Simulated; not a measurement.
CH$_{5}$ClZn: nudged elastic band

- system: CH$_{5}$ClZn
- method: RHF/def2-SVP

One setting was made poor on purpose. It belongs to a series of runs on one base structure; here: band between the two ends.

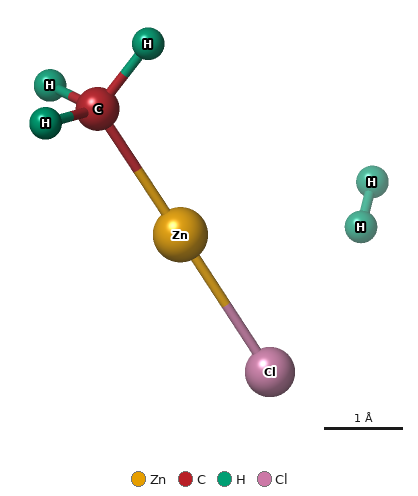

*The starting structure (ball-and-stick view, seen at a tilt). Sticks mark near contacts.*

**Input**
```yaml
crystal:
  periodic: [false, false, false]
  atoms:
    - { symbol: Zn, position_ang: [0.223818, -0.201957, 0.609615] }
    - { symbol: C, position_ang: [0.627706, -0.560688, 2.516869] }
    - { symbol: H, position_ang: [-0.248867, -0.959476, 3.032347] }
    - { symbol: H, position_ang: [1.436674, -1.288041, 2.614329] }
    - { symbol: H, position_ang: [0.932872, 0.354449, 3.029243] }
    - { symbol: Cl, position_ang: [-0.205142, 0.179031, -1.467361] }
    - { symbol: H, position_ang: [-2.36438, 2.097997, -0.226163] }
    - { symbol: H, position_ang: [-2.797681, 2.483087, 0.245621] }
basis:
  gaussian: { orbitals: def2-SVP }
hamiltonian:
  xc: hf
neb:
  order_check: false
  images: 9
  f_tol: 0.03
  max_iterations: 60
  initial_path: linear
  final_atoms:
    - { symbol: Zn, position_ang: [-0.95758061, 0.85821866, -1.12816327] }
    - { symbol: C, position_ang: [0.00838122, -0.0152183, 2.76613326] }
    - { symbol: H, position_ang: [-0.32705017, -0.89801826, 3.30985721] }
    - { symbol: H, position_ang: [0.33301356, -0.3083377, 1.76782601] }
    - { symbol: H, position_ang: [0.84288902, 0.44180785, 3.29735237] }
    - { symbol: Cl, position_ang: [0.62244781, -0.5699066, -1.41991271] }
    - { symbol: H, position_ang: [-2.10476937, 1.895078, -0.93850503] }
    - { symbol: H, position_ang: [-0.81233146, 0.70077836, 2.69991216] }
```

Launch command:
```bash
dft run input.yaml --threads 1 --pin off --max-ram 2048MiB --backend cpu --events-out ev --progress --plain --runs-dir out
```

**The program's output**
```
Engine: dft, aarch64-unknown-linux-gnu
Functional definition: HF
  exchange = exact_x
  correlation = 0
917 factors; integrals over basis functions are off by at most 2.7e-4 eV
mean field evaluation 1: about -61977.0543 eV, gradient 2.5e1 eV
mean field evaluation 2: about -61977.2335 eV, gradient 2.5e1 eV
mean field evaluation 4: about -61978.9774 eV, gradient 3.1e0 eV
mean field evaluation 8: about -61979.0004 eV, gradient 1.7e-4 eV
mean field -61979.00041863 eV, -2277.6862545093 hartree, gradient 4.2e-5 eV, S^2 0.000000; 0 other end points of the search recorded, 0 dependent functions left out
the calculation of the forces begins
reference -61979.00041863 eV, -2277.6862545093 hartree; 29, 29 occupied and 59, 59 virtual orbitals, 917 factors
916 factors; integrals over basis functions are off by at most 1.1e-3 eV
mean field evaluation 16: about -61979.6904 eV, gradient 1.1e0 eV
mean field -61979.69200552 eV, -2277.7116698589 hartree, gradient 7.5e-5 eV, S^2 0.000000; 0 other end points of the search recorded, 0 dependent functions left out
[... from here on the field's lines of each further geometry are left out, up to the last ...]
NEB iter   1: max|band force component| = 5.238e1 eV/Å  barrier→ = 23.3005 eV  barrier← = 23.9921 eV  Δτ_max = 0.2000 Å  (448 SCF iters)
NEB iter   2: max|band force component| = 2.041e1 eV/Å  barrier→ = 11.6052 eV  barrier← = 12.2967 eV  Δτ_max = 0.2000 Å  (333 SCF iters)
NEB iter   3: max|band force component| = 1.035e1 eV/Å  barrier→ = 7.4905 eV  barrier← = 8.1821 eV  Δτ_max = 0.2000 Å  (316 SCF iters)
NEB iter   4: max|band force component| = 4.581e0 eV/Å  barrier→ = 5.0118 eV  barrier← = 5.7034 eV  Δτ_max = 0.2000 Å  (311 SCF iters)
NEB iter   5: max|band force component| = 3.867e0 eV/Å  barrier→ = 3.8020 eV  barrier← = 4.4936 eV  Δτ_max = 0.2000 Å  (315 SCF iters)
NEB iter   6: max|band force component| = 3.434e0 eV/Å  barrier→ = 3.0654 eV  barrier← = 3.7570 eV  Δτ_max = 0.2000 Å  (308 SCF iters)
NEB iter   7: max|band force component| = 2.810e0 eV/Å  barrier→ = 2.1801 eV  barrier← = 2.8717 eV  Δτ_max = 0.2000 Å  (312 SCF iters)
NEB iter   8: max|band force component| = 1.355e0 eV/Å  barrier→ = 1.8700 eV  barrier← = 2.5616 eV  Δτ_max = 0.2000 Å  (311 SCF iters)
NEB iter   9: max|band force component| = 1.280e0 eV/Å  barrier→ = 1.6657 eV  barrier← = 2.3573 eV  Δτ_max = 0.1402 Å  (301 SCF iters)
NEB iter  10: max|band force component| = 2.283e0 eV/Å  barrier→ = 1.5390 eV  barrier← = 2.2306 eV  CI = image 6  Δτ_max = 0.1921 Å  (290 SCF iters)
NEB iter  11: max|band force component| = 1.292e0 eV/Å  barrier→ = 2.5173 eV  barrier← = 3.2089 eV  CI = image 6  Δτ_max = 0.1752 Å  (306 SCF iters)
NEB iter  12: max|band force component| = 1.535e0 eV/Å  barrier→ = 2.4394 eV  barrier← = 3.1310 eV  CI = image 6  Δτ_max = 0.0799 Å  (292 SCF iters)
NEB iter  13: max|band force component| = 7.628e-1 eV/Å  barrier→ = 2.4559 eV  barrier← = 3.1475 eV  CI = image 6  Δτ_max = 0.0462 Å  (295 SCF iters)
NEB iter  14: max|band force component| = 2.874e-1 eV/Å  barrier→ = 2.4560 eV  barrier← = 3.1475 eV  CI = image 6  Δτ_max = 0.0622 Å  (282 SCF iters)
NEB iter  15: max|band force component| = 2.345e-1 eV/Å  barrier→ = 2.4542 eV  barrier← = 3.1458 eV  CI = image 6  Δτ_max = 0.0339 Å  (276 SCF iters)
NEB iter  16: max|band force component| = 7.705e-2 eV/Å  barrier→ = 2.4481 eV  barrier← = 3.1397 eV  CI = image 6  Δτ_max = 0.0141 Å  (268 SCF iters)
NEB iter  17: max|band force component| = 4.261e-2 eV/Å  barrier→ = 2.4476 eV  barrier← = 3.1392 eV  CI = image 6  Δτ_max = 0.0154 Å  (249 SCF iters)
the calculation of the forces begins
reference -61979.68325170 eV, -2277.7113481616 hartree; 29, 29 occupied and 59, 59 virtual orbitals, 922 factors
918 factors; integrals over basis functions are off by at most 1.1e-3 eV
mean field -61976.55316899 eV, -2277.5963197440 hartree, gradient 9.6e-6 eV, S^2 0.000000; 1 other end points of the search recorded, 0 dependent functions left out
the calculation of the forces begins
reference -61976.55316899 eV, -2277.5963197440 hartree; 29, 29 occupied and 59, 59 virtual orbitals, 918 factors
NEB iter  18: max|band force component| = 2.763e-2 eV/Å  barrier→ = 2.4472 eV  barrier← = 3.1388 eV  CI = image 6  Δτ_max = 0.0000 Å  (614 SCF iters)
```

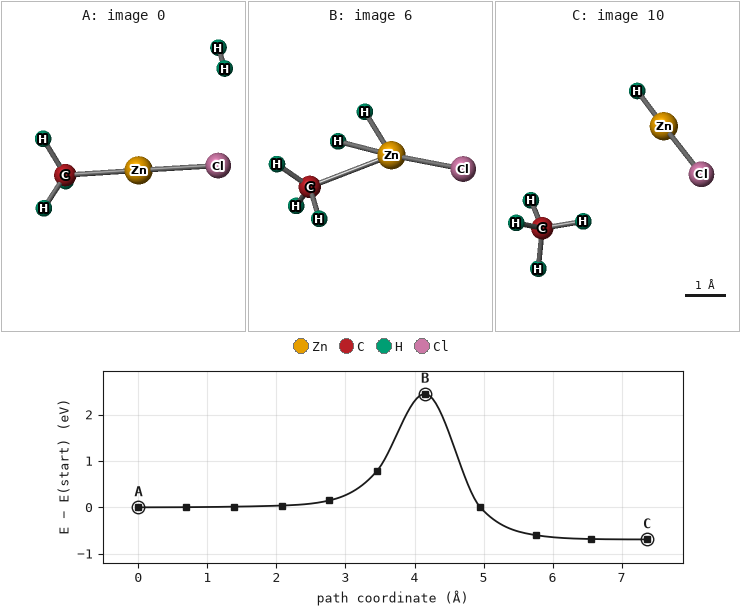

*Images of the last band (counted from 0; ball-and-stick, seen at a tilt) above the energy along the path; the line is a cubic interpolation that uses the forces.*

The highest image is number 6, 2.447 eV above the start and 3.139 eV above the end (the climbing image); the end lies 0.692 eV below the start. The path is 7.37 Å long. The band converged in 18 iterations.

```
Total energy: -61976.55316899 eV, -2277.5963197440 hartree
Atom 0 at    -0.282066     0.260602     0.054713 Å, force    -0.003285     0.016086    -0.010669 eV/Å
Atom 1 at    -0.125712     0.106472     2.259203 Å, force     0.006814     0.003914     0.021289 eV/Å
Atom 2 at    -0.932684    -0.323507     2.858183 Å, force     0.006475     0.006837    -0.005560 eV/Å
Atom 3 at     0.642468    -0.669579     2.158469 Å, force    -0.002628    -0.007970     0.007074 eV/Å
Atom 4 at     0.323710     0.935143     2.812494 Å, force    -0.001719    -0.009453    -0.009192 eV/Å
Atom 5 at     0.641093    -0.517934    -1.719450 Å, force    -0.000453    -0.000423     0.000688 eV/Å
Atom 6 at    -1.599050     1.392868     0.567423 Å, force     0.006109    -0.012238    -0.001096 eV/Å
Atom 7 at    -1.062759     0.920337     1.363464 Å, force    -0.011311     0.003248    -0.002532 eV/Å
Dipole moment:    -0.182808     0.147445     0.511713 e Å
this run last wrote the band of iteration 18 to [file]
```

**The last band as extended XYZ (Å, eV, eV/Å)**
```
8
Properties=species:S:1:pos:R:3:forces:R:3 image=0 energy=-61979.00042
Zn    0.2238   -0.2020    0.6096   -0.0004   0.0003  -0.0003
C     0.6277   -0.5607    2.5169   -0.0015   0.0013   0.0015
H    -0.2489   -0.9595    3.0323   -0.0005  -0.0002   0.0006
H     1.4367   -1.2880    2.6143    0.0024  -0.0022  -0.0003
H     0.9329    0.3544    3.0292    0.0002   0.0005   0.0006
Cl   -0.2051    0.1790   -1.4674   -0.0001   0.0001  -0.0020
H    -2.3644    2.0980   -0.2262   -0.0025   0.0022   0.0033
H    -2.7977    2.4831    0.2456    0.0024  -0.0022  -0.0033
8
Properties=species:S:1:pos:R:3:forces:R:3 image=1 energy=-61978.99724
Zn    0.2168   -0.1953    0.5171    0.0000   0.0000   0.0015
C     0.5086   -0.4565    2.4602    0.0012  -0.0011   0.0015
H    -0.3998   -0.8244    2.9426    0.0019  -0.0016   0.0015
H     1.3061   -1.1795    2.6450    0.0017  -0.0015  -0.0001
H     0.7875    0.4844    2.9402    0.0018  -0.0016   0.0015
Cl   -0.1039    0.0915   -1.5944   -0.0014   0.0012   0.0012
H    -2.1946    1.9495   -0.0839   -0.0014   0.0012  -0.0028
H    -2.5157    2.2348    0.5277   -0.0039   0.0034  -0.0043
8
Properties=species:S:1:pos:R:3:forces:R:3 image=2 energy=-61978.98626
Zn    0.2240   -0.1977    0.4240   -0.0005   0.0005   0.0044
C     0.3975   -0.3575    2.3918    0.0034  -0.0031   0.0028
H    -0.5461   -0.6834    2.8356    0.0041  -0.0040   0.0046
H     1.1685   -1.0796    2.6685    0.0042  -0.0037   0.0002
H     0.6618    0.6058    2.8344    0.0043  -0.0036   0.0044
Cl    0.0183   -0.0088   -1.7120   -0.0053   0.0047   0.0028
H    -2.0865    1.8493    0.0952   -0.0011   0.0010  -0.0094
H    -2.2325    1.9762    0.8170   -0.0090   0.0081  -0.0099
8
Properties=species:S:1:pos:R:3:forces:R:3 image=3 energy=-61978.96192
Zn    0.2519   -0.2191    0.3339    0.0096  -0.0084   0.0054
C     0.2916   -0.2610    2.3150    0.0085  -0.0069   0.0032
H    -0.6869   -0.5427    2.7120    0.0095  -0.0083   0.0033
H     1.0268   -0.9757    2.6896    0.0095  -0.0079   0.0106
H     0.5438    0.7246    2.7142    0.0081  -0.0084   0.0046
Cl    0.2015   -0.1645   -1.8176   -0.0090   0.0073   0.0056
H    -2.0501    1.8076    0.3340   -0.0096   0.0087  -0.0207
H    -1.9734    1.7351    1.0735   -0.0265   0.0239  -0.0120
8
Properties=species:S:1:pos:R:3:forces:R:3 image=4 energy=-61978.85180
Zn    0.1437   -0.1209    0.2720    0.1414  -0.1253   0.0361
C     0.1599   -0.1443    2.2543    0.0591  -0.0508   0.0205
H    -0.8122   -0.4181    2.6739    0.0245  -0.0251  -0.0508
H     0.8915   -0.8772    2.5939    0.0544  -0.0434   0.1516
H     0.4386    0.8292    2.6678    0.0227  -0.0233  -0.0332
Cl    0.3585   -0.2877   -1.8621   -0.0643   0.0541  -0.0299
H    -1.9288    1.6877    0.5557   -0.0818   0.0748  -0.0389
H    -1.6462    1.4357    1.1990   -0.1560   0.1391  -0.0554
8
Properties=species:S:1:pos:R:3:forces:R:3 image=5 energy=-61978.21071
Zn   -0.0848    0.0862    0.2132    0.5896  -0.5125   0.4199
C     0.0227   -0.0241    2.2260    0.3377  -0.2973  -0.0663
H    -0.8803   -0.3564    2.7558    0.0547  -0.0188  -0.2791
H     0.7802   -0.7871    2.3491    0.3156  -0.2762   0.5855
H     0.3700    0.8877    2.7292    0.0382  -0.0629  -0.2171
Cl    0.5133   -0.4120   -1.7943   -0.1751   0.1522  -0.1169
H    -1.7362    1.5126    0.6419   -0.3212   0.2862   0.0810
H    -1.3799    1.1975    1.2336   -0.8396   0.7292  -0.4071
8
Properties=species:S:1:pos:R:3:forces:R:3 image=6 energy=-61976.55317
Zn   -0.2821    0.2606    0.0547   -0.0033   0.0161  -0.0107
C    -0.1257    0.1065    2.2592    0.0068   0.0039   0.0213
H    -0.9327   -0.3235    2.8582    0.0065   0.0068  -0.0056
H     0.6425   -0.6696    2.1585   -0.0026  -0.0080   0.0071
H     0.3237    0.9351    2.8125   -0.0017  -0.0095  -0.0092
Cl    0.6411   -0.5179   -1.7194   -0.0005  -0.0004   0.0007
H    -1.5991    1.3929    0.5674    0.0061  -0.0122  -0.0011
H    -1.0628    0.9203    1.3635   -0.0113   0.0032  -0.0025
8
Properties=species:S:1:pos:R:3:forces:R:3 image=7 energy=-61979.00292
Zn   -0.4894    0.4467   -0.2963   -0.5118   0.4544  -0.7920
C    -0.1975    0.1616    2.3972   -0.1157   0.1084   0.3134
H    -0.9268   -0.3487    3.0178    0.0699  -0.0981   0.3624
H     0.5305   -0.5752    2.0392   -0.2095   0.1892  -0.3338
H     0.3328    0.9301    2.9519    0.0736  -0.0472   0.3045
Cl    0.7758   -0.6327   -1.6481    0.1960  -0.1741   0.1008
H    -1.6187    1.4229    0.2382   -0.0867   0.0797  -0.6629
H    -0.8017    0.6997    1.6546    0.5841  -0.5125   0.7077
8
Properties=species:S:1:pos:R:3:forces:R:3 image=8 energy=-61979.59995
Zn   -0.6228    0.5771   -0.6968   -0.0472   0.0454  -0.1183
C    -0.1798    0.1390    2.5471    0.0119  -0.0075   0.0488
H    -0.8152   -0.4500    3.2061    0.0373  -0.0357   0.0572
H     0.4736   -0.5259    1.9806   -0.0154   0.0168  -0.0254
H     0.4246    0.8299    3.1326    0.0324  -0.0322   0.0523
Cl    0.8768   -0.7325   -1.5002    0.0237  -0.0242   0.0391
H    -1.7327    1.5493   -0.1983   -0.0407   0.0371  -0.1267
H    -0.8194    0.7176    1.8834   -0.0020   0.0003   0.0729
8
Properties=species:S:1:pos:R:3:forces:R:3 image=9 energy=-61979.68325
Zn   -0.6663    0.6165   -0.9417   -0.0027   0.0027  -0.0087
C    -0.1645    0.1273    2.6598    0.0009   0.0000   0.0046
H    -0.6835   -0.5951    3.2886    0.0059  -0.0063   0.0031
H     0.3890   -0.4001    1.8831   -0.0032   0.0038  -0.0043
H     0.5293    0.7070    3.2676    0.0053  -0.0049   0.0040
Cl    0.9113   -0.7994   -1.2973    0.0009  -0.0020   0.0066
H    -1.8136    1.6464   -0.7188   -0.0043   0.0042  -0.0183
H    -0.8968    0.8018    2.2133   -0.0029   0.0023   0.0129
8
Properties=species:S:1:pos:R:3:forces:R:3 image=10 energy=-61979.69201
Zn   -0.6308    0.5914   -1.2430    0.0033  -0.0030  -0.0001
C    -0.1881    0.1464    2.8150    0.0063  -0.0065  -0.0070
H    -0.6039   -0.6717    3.4026   -0.0014   0.0047  -0.0033
H     0.2581   -0.2539    1.9047   -0.0080   0.0076   0.0109
H     0.5776    0.6580    3.3976   -0.0040   0.0007  -0.0031
Cl    0.9522   -0.8611   -1.1715   -0.0057   0.0052   0.0002
H    -1.7774    1.6436   -1.3168    0.0021  -0.0019  -0.0012
H    -0.9827    0.8516    2.5660    0.0073  -0.0068   0.0037
```

**Results in brief**

| quantity | value |
| --- | --- |
| outcome | converged |
| highest image above the start | 2.447 eV |
| highest image above the end | 3.139 eV |
| hardware | 1 thread of Arm Neoverse V1, 24 GiB of memory available, shared host |
| wall time | 4.9 min |
| peak memory | 0.17 GiB |

**Remarks**

A deliberately poor setting: straight start. Whether the highest image is a saddle point, and of what order, was not checked.
